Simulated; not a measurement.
# Run report: Al48N47 (charge +3), single-point calculation (part 1 of 2)

System: Al48N47 (defect cell, 95 atoms in the cell, total charge +3).
Method: DFT, HSE06, PAW, plane waves (unnamed code).

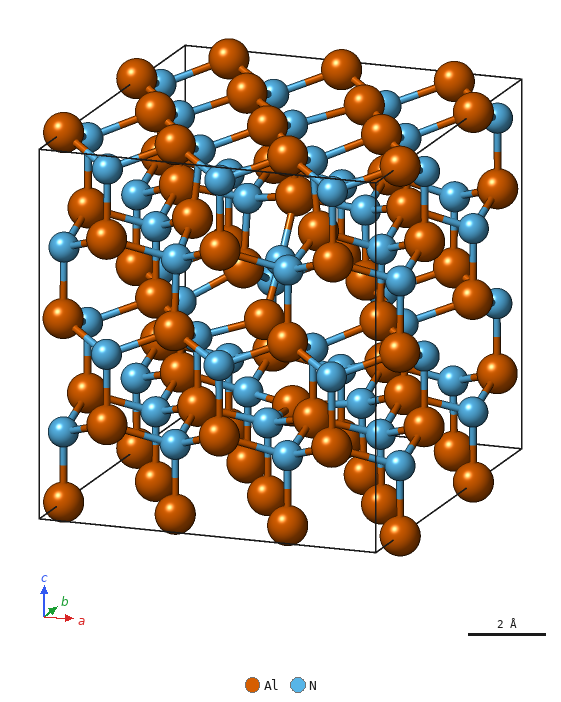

The input geometry (ball-and-stick view of the cell of the calculation, seen slightly off an axis). An atom can appear more than once, as a periodic image. Near neighbours in the periodic cell (some may lie outside the picture): Al has 4 N at 1.83 to 1.97 Å; Al has 3 N at 1.75 to 1.87 Å; N has 4 Al at 1.81 to 1.97 Å; N has 2 Al at 1.75 to 1.83 Å.

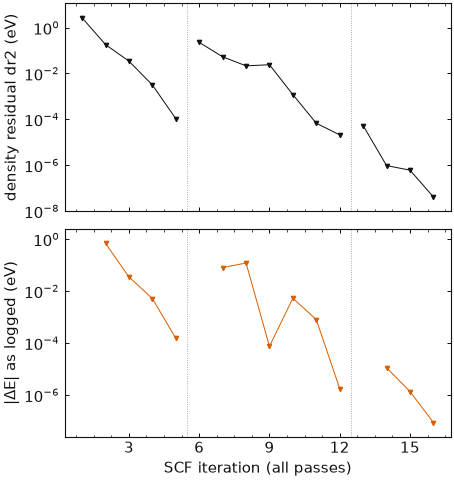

Convergence of the self-consistent field: density residual dr2 and size of the energy change against the SCF iteration. The run starts with a semilocal functional; after that each stretch between dotted lines is one SCF of the hybrid functional between two exact rebuilds of the exchange operator by the outer loop. Early passes are stopped at a loose threshold. The passes take 5, 7 and 4 iterations.

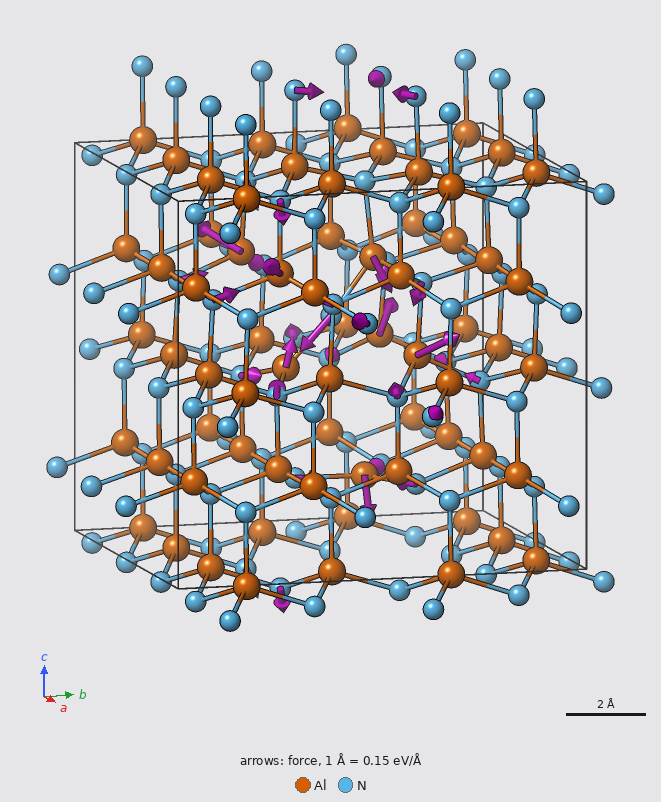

Forces on the atoms as pink arrows (ball-and-stick view of the cell of the calculation, seen slightly off an axis; bonded neighbours outside the cell are drawn too); the smallest are left out. The largest act on Al8, Al16 (0.28 eV/Å); Al43 (0.25 eV/Å); Al37 (0.24 eV/Å); N60 (0.18 eV/Å), among others. Atoms are counted from 1 in the order of the input and aren't labelled in the picture. 

The input and output of the run follow.

The input:
```yaml
crystal:
  lattice:
    - [9.341448, 0.000000, 0.000000]
    - [0.000000, 10.786575, 0.000000]
    - [0.000000, 0.000000, 9.967057]
  atoms:
    - { symbol: Al, position: [0.165776, 0.080950, 0.247447] }
    - { symbol: Al, position: [0.163374, 0.084763, 0.747785] }
    - { symbol: Al, position: [0.999857, 0.331168, 0.247721] }
    - { symbol: Al, position: [0.999870, 0.334800, 0.747419] }
    - { symbol: Al, position: [0.499859, 0.080960, 0.247401] }
    - { symbol: Al, position: [0.499893, 0.085944, 0.748363] }
    - { symbol: Al, position: [0.328481, 0.328158, 0.242443] }
    - { symbol: Al, position: [0.312823, 0.328202, 0.749611] }
    - { symbol: Al, position: [0.167053, 0.581632, 0.248771] }
    - { symbol: Al, position: [0.161983, 0.586378, 0.753902] }
    - { symbol: Al, position: [0.999860, 0.831960, 0.250519] }
    - { symbol: Al, position: [0.999904, 0.835407, 0.749748] }
    - { symbol: Al, position: [0.833930, 0.080951, 0.247427] }
    - { symbol: Al, position: [0.836373, 0.084758, 0.747799] }
    - { symbol: Al, position: [0.671223, 0.328154, 0.242455] }
    - { symbol: Al, position: [0.687049, 0.328153, 0.749653] }
    - { symbol: Al, position: [0.499855, 0.583108, 0.188107] }
    - { symbol: Al, position: [0.499880, 0.604117, 0.749991] }
    - { symbol: Al, position: [0.333446, 0.831168, 0.250816] }
    - { symbol: Al, position: [0.330548, 0.845102, 0.754709] }
    - { symbol: Al, position: [0.832690, 0.581656, 0.248783] }
    - { symbol: Al, position: [0.837807, 0.586381, 0.753906] }
    - { symbol: Al, position: [0.666289, 0.831183, 0.250794] }
    - { symbol: Al, position: [0.669232, 0.845100, 0.754692] }
    - { symbol: Al, position: [0.999883, 0.164163, 0.496098] }
    - { symbol: Al, position: [0.999893, 0.167493, 0.998290] }
    - { symbol: Al, position: [0.331346, 0.159215, 0.494707] }
    - { symbol: Al, position: [0.332916, 0.164162, 0.996846] }
    - { symbol: Al, position: [0.166661, 0.413412, 0.496337] }
    - { symbol: Al, position: [0.163988, 0.418155, 0.998976] }
    - { symbol: Al, position: [0.999938, 0.664309, 0.498562] }
    - { symbol: Al, position: [0.999921, 0.668751, 0.003171] }
    - { symbol: Al, position: [0.668410, 0.159230, 0.494715] }
    - { symbol: Al, position: [0.666857, 0.164159, 0.996857] }
    - { symbol: Al, position: [0.499889, 0.390225, 0.475523] }
    - { symbol: Al, position: [0.499898, 0.411936, 0.993248] }
    - { symbol: Al, position: [0.317955, 0.666316, 0.521074] }
    - { symbol: Al, position: [0.325635, 0.672306, 0.992478] }
    - { symbol: Al, position: [0.165512, 0.913472, 0.498958] }
    - { symbol: Al, position: [0.164928, 0.918827, 0.001472] }
    - { symbol: Al, position: [0.833112, 0.413415, 0.496341] }
    - { symbol: Al, position: [0.835832, 0.418172, 0.998998] }
    - { symbol: Al, position: [0.681827, 0.666301, 0.521016] }
    - { symbol: Al, position: [0.674173, 0.672297, 0.992517] }
    - { symbol: Al, position: [0.499872, 0.912421, 0.500714] }
    - { symbol: Al, position: [0.499902, 0.918968, 0.002795] }
    - { symbol: Al, position: [0.834318, 0.913485, 0.498984] }
    - { symbol: Al, position: [0.834883, 0.918816, 0.001465] }
    - { symbol: N, position: [0.999863, 0.165377, 0.188779] }
    - { symbol: N, position: [0.999874, 0.170224, 0.687211] }
    - { symbol: N, position: [0.333109, 0.163510, 0.186086] }
    - { symbol: N, position: [0.334031, 0.169793, 0.686003] }
    - { symbol: N, position: [0.166138, 0.415621, 0.188171] }
    - { symbol: N, position: [0.164594, 0.421072, 0.687377] }
    - { symbol: N, position: [0.999872, 0.664783, 0.193517] }
    - { symbol: N, position: [0.999927, 0.668481, 0.688757] }
    - { symbol: N, position: [0.666606, 0.163510, 0.186086] }
    - { symbol: N, position: [0.665769, 0.169778, 0.686025] }
    - { symbol: N, position: [0.499855, 0.412708, 0.189493] }
    - { symbol: N, position: [0.499750, 0.501450, 0.603488] }
    - { symbol: N, position: [0.331035, 0.666095, 0.186493] }
    - { symbol: N, position: [0.324907, 0.678809, 0.706111] }
    - { symbol: N, position: [0.166811, 0.914297, 0.192045] }
    - { symbol: N, position: [0.164816, 0.920615, 0.688983] }
    - { symbol: N, position: [0.833571, 0.415643, 0.188218] }
    - { symbol: N, position: [0.835218, 0.421109, 0.687405] }
    - { symbol: N, position: [0.668669, 0.666101, 0.186499] }
    - { symbol: N, position: [0.674880, 0.678782, 0.706002] }
    - { symbol: N, position: [0.499871, 0.914135, 0.193132] }
    - { symbol: N, position: [0.499891, 0.920282, 0.690882] }
    - { symbol: N, position: [0.832937, 0.914295, 0.192015] }
    - { symbol: N, position: [0.835000, 0.920620, 0.689016] }
    - { symbol: N, position: [0.165726, 0.078659, 0.438183] }
    - { symbol: N, position: [0.165795, 0.084734, 0.937902] }
    - { symbol: N, position: [0.999832, 0.331616, 0.438461] }
    - { symbol: N, position: [0.999881, 0.334099, 0.937473] }
    - { symbol: N, position: [0.499867, 0.078796, 0.438762] }
    - { symbol: N, position: [0.499877, 0.084538, 0.937935] }
    - { symbol: N, position: [0.327641, 0.324448, 0.431899] }
    - { symbol: N, position: [0.333319, 0.334483, 0.934506] }
    - { symbol: N, position: [0.169901, 0.579937, 0.440689] }
    - { symbol: N, position: [0.163470, 0.583554, 0.941848] }
    - { symbol: N, position: [0.999871, 0.829465, 0.440956] }
    - { symbol: N, position: [0.999894, 0.834022, 0.940992] }
    - { symbol: N, position: [0.833976, 0.078685, 0.438152] }
    - { symbol: N, position: [0.833945, 0.084726, 0.937917] }
    - { symbol: N, position: [0.672075, 0.324439, 0.431867] }
    - { symbol: N, position: [0.666458, 0.334495, 0.934519] }
    - { symbol: N, position: [0.499898, 0.583558, 0.946761] }
    - { symbol: N, position: [0.335466, 0.823526, 0.443352] }
    - { symbol: N, position: [0.332909, 0.838729, 0.943332] }
    - { symbol: N, position: [0.829858, 0.579950, 0.440696] }
    - { symbol: N, position: [0.836323, 0.583560, 0.941868] }
    - { symbol: N, position: [0.664261, 0.823540, 0.443340] }
    - { symbol: N, position: [0.666873, 0.838705, 0.943325] }
  symmetry: { detect: false }
kpoints:
  mp_grid: { grid: [1, 1, 1], shift: [0.25, 0.25, 0.25] }
hamiltonian:
  xc: hse06
total_charge: 3
scf:
  occupations: { method: fermi_dirac, width: 0.01 }
output:
  forces: true
  eigenvalues: true
  populations: true
  charged_corrections: { epsilon: 8.5 }
  eigenstates: { kpoints: [[0.25, 0.25, 0.25]], e_range: [-6.0, 6.0], localisation: true }
```

Run as:
```bash
dft run in.yaml --threads 4 --pin off --max-ram 61750MiB --runs-dir r --events-out ev --progress --plain --backend cuda --devices 0, --max-vram 37GiB
```

What the program printed:
```
Pseudopotentials: kind: paw
Functional definition: HSE06
  parameter a = 0.25
  parameter omega = 0.11/bohr
  exchange = pbe_x - a*pbe_x_sr(omega) + a*exact_x_sr(omega)
  correlation = pbe_c
Crystal: 95 atoms, lattice volume = 1004.303 Å³
Basis set: ecut = 420 eV, 19611 PW (Γ), exchange–correlation on 128×150×144 points (8 copies of the dense FFT grid, shifted against one another)
Bands: 283, of which v1, the nominal top of the filled ones, is band 188 counted from 1 (187 counted from 0)
Symmetry: 1 space group operations
k-points: 1
Non-local potential: Al, projectors of the file, l = 0: 2, l = 1: 2, l = 2: 1
Non-local potential: N, projectors of the file, l = 0: 2, l = 1: 2, l = 2: 1
PAW form: soft (Blöchl's): semilocal exchange-correlation on the pseudo side does not see the compensation charge
PAW frozen core: Al, regenerated for the run's functional, and the local potential with it (the file was generated under x = pbe(κ = 0.804, μ = 0.2195149727645171), c = pbe(β = 0.06672455060314922))
PAW frozen core: N, regenerated for the run's functional, and the local potential with it (the file was generated under x = pbe(κ = 0.804, μ = 0.2195149727645171), c = pbe(β = 0.06672455060314922))
PAW one-centre angular grid: Al, 110 points (default); XC on 64 Gauss nodes
PAW one-centre angular grid: N, 110 points (default); XC on 64 Gauss nodes
Initial density: superposition of atomic densities (neutral atoms scaled as one to the charged cell's electrons: chi_scale 0, normalization atom), corrected by the library's trained network
Initial wavefunctions: pseudopotential atomic-orbital guess
Functional: x = pbe(κ = 0.804, μ = 0.2195149727645171), c = pbe(β = 0.06672455060314922), warm-up for x = pbe(κ = 0.804, μ = 0.2195149727645171) + 0.25 (exact − pbe) at short range (hse, ω = 0.20786987370883472 Å⁻¹), c = pbe(β = 0.06672455060314922); HSE06 as pw.x's `hse` composes it (authors' and Libxc's form: `xc: wpbeh`)
SCF iter   1: F=—  HF=-43998.034902 eV  |F-HF|=—  |Δ(HF+E_count)|=         —  Δρ=1.19e-2  dr2=2.65e0  ethr=1.77e-3  ⟨swp⟩=13.0  Hψ=1680  notcnv=0
preconditioner: auto → none  [insulator: Δε(μ)=2.108 eV  Ē_g=13.012 eV  σ=0.010 eV  W_gap=1.00  n_scr=206 (ndim 8)  ℏωp=22.7 eV  f_vac=0.000  D(μ)=0.00/eV (n_scr^D=0)]
iter 2 solved again at ethr=4.89e-5 eV; its pass at ethr=7.05e-4 eV (dr2=1.84e-1 eV) is discarded
SCF iter   2: F=—  HF=-43997.358319 eV  |F-HF|=—  |Δ(HF+E_count)|=   6.77e-1  Δρ=3.35e-3  dr2=1.80e-1  ethr=4.89e-5  ⟨swp⟩=8.0  Hψ=1527  notcnv=0  defer=12
SCF iter   3: F=—  HF=-43997.323540 eV  |F-HF|=—  |Δ(HF+E_count)|=   3.48e-2  Δρ=1.16e-3  dr2=3.42e-2  ethr=4.80e-5  ⟨swp⟩=7.0  Hψ=687  notcnv=0  defer=6
SCF iter   4: F=—  HF=-43997.318433 eV  |F-HF|=—  |Δ(HF+E_count)|=   5.11e-3  Δρ=5.20e-4  dr2=3.12e-3  ethr=9.11e-6  ⟨swp⟩=8.0  Hψ=833  notcnv=0  defer=9
SCF iter   5: F=-43997.318261 eV  HF=-43997.318280 eV  |F-HF|=1.93e-5  |Δ(HF+E_count)|=   1.52e-4  Δρ=1.23e-4  dr2=1.07e-4  ethr=8.29e-7  ⟨swp⟩=8.0  Hψ=856  notcnv=0  defer=13
SCF 1 stopped early in 5 iterations: F = -43997.318261 eV  dr2 = 1.07e-4
  greatest PAW one-centre occupation: 0.800 electrons in one spin orbital (limit 2), on the N atom at site 59 (counted from 0), in its partial waves of l = 0
Initial density: handed on by an earlier stage of this run
Initial wavefunctions: those handed on with the density
Functional: x = pbe(κ = 0.804, μ = 0.2195149727645171) + 0.25 (exact − pbe) at short range (hse, ω = 0.20786987370883472 Å⁻¹), c = pbe(β = 0.06672455060314922); HSE06 as pw.x's `hse` composes it (authors' and Libxc's form: `xc: wpbeh`)
Exchange kernel: α = 0.2500, screened, ω = 0.2079 Å⁻¹, Wigner–Seitz truncation, v(0) = 904.2111 eV·Å³, q-mesh 1×1×1, nearest image of the exchange supercell L = 9.34 Å, pair-density grid 45×54×48, without the augmentation charges, whose exchange is taken in its separable form (sized by the pseudopotential files, 64×75×72 at the most)
Frozen-core exchange: fock
SCF iter   1: F=—  HF=-44019.104285 eV  |F-HF|=—  |Δ(HF+E_count)|=         —  Δρ=6.24e-3  dr2=2.26e-1  ethr=2.83e-7  ⟨swp⟩=18.0  Hψ=1983  notcnv=0
preconditioner: auto → none  [insulator: Δε(μ)=3.049 eV  Ē_g=14.887 eV  σ=0.010 eV  W_gap=1.00  n_scr=206 (ndim 8)  ℏωp=22.7 eV  f_vac=0.000  D(μ)=0.00/eV (n_scr^D=0)]
SCF iter   2: F=—  HF=-44019.024650 eV  |F-HF|=—  |Δ(HF+E_count)|=   7.96e-2  Δρ=2.66e-3  dr2=5.26e-2  ethr=2.83e-7  ⟨swp⟩=6.0  Hψ=1224  notcnv=0
SCF iter   3: F=—  HF=-44019.143745 eV  |F-HF|=—  |Δ(HF+E_count)|=   1.19e-1  Δρ=1.31e-3  dr2=2.13e-2  ethr=2.83e-7  ⟨swp⟩=9.0  Hψ=1246  notcnv=0  defer=1
SCF iter   4: F=—  HF=-44019.143819 eV  |F-HF|=—  |Δ(HF+E_count)|=   7.39e-5  Δρ=1.26e-3  dr2=2.38e-2  ethr=2.83e-7  ⟨swp⟩=6.0  Hψ=1152  notcnv=0
SCF iter   5: F=—  HF=-44019.138558 eV  |F-HF|=—  |Δ(HF+E_count)|=   5.26e-3  Δρ=2.77e-4  dr2=1.18e-3  ethr=2.83e-7  ⟨swp⟩=5.0  Hψ=865  notcnv=0
SCF iter   6: F=—  HF=-44019.139347 eV  |F-HF|=—  |Δ(HF+E_count)|=   7.89e-4  Δρ=9.12e-5  dr2=6.68e-5  ethr=2.83e-7  ⟨swp⟩=9.0  Hψ=752  notcnv=0  defer=7
SCF iter   7: F=-44019.139343 eV  HF=-44019.139346 eV  |F-HF|=2.95e-6  |Δ(HF+E_count)|=   1.75e-6  Δρ=2.81e-5  dr2=2.08e-5  ethr=1.39e-8  ⟨swp⟩=6.0  Hψ=617  notcnv=0
SCF 2 stopped early in 7 iterations: F = -44019.139343 eV  dr2 = 2.08e-5
  Residual-converged pass: ⟨swp⟩=4.0  Hψ=660  notcnv=0  max |occ|·‖R‖ = 6.5e-6 eV (tolerance 6.7e-6 eV)  dr2=2.11e-5  dr2_onsite=7.27e-7  max |Δocc| = 0.0e0
  greatest PAW one-centre occupation: 0.798 electrons in one spin orbital (limit 2), on the N atom at site 59 (counted from 0), in its partial waves of l = 0
hybrid outer 1: dexx = +1.397e-1 eV, tail = 1.17e-4 eV
```

Run time: the HSE06 single point behind this (95 atoms in its input) needed 38 s (wall time) on one NVIDIA H100 GPU, with 4 threads of AMD EPYC 7R13. The host was shared, so the time is rough. The unnamed code was a development build.
